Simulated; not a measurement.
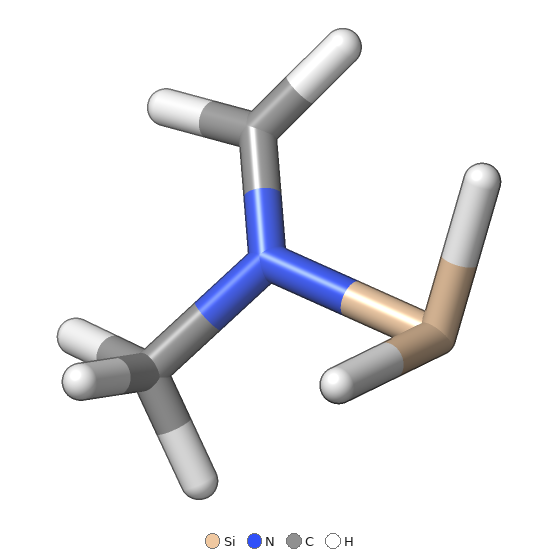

Stick drawing of a structure. Every bond is drawn as one stick, whatever its order.

Computed geometry: PBE0-D4/def2-TZVP optimisation.

**Count the atoms of each element.**

C₂H₇NSi, 11 atoms: 2 carbon, 7 hydrogen, 1 nitrogen and 1 silicon.

**Count the bonded pairs by element.**

5 C–H, 2 C–N, 2 Si–H, 1 N–Si. Sticks follow a distance rule.

The PBE0-D4/def2-TZVP relaxation behind this (11 atoms in its input) took 76 s of wall time on 4 threads of Arm Neoverse V2. The host was shared, so the time is rough. The program was a development build.
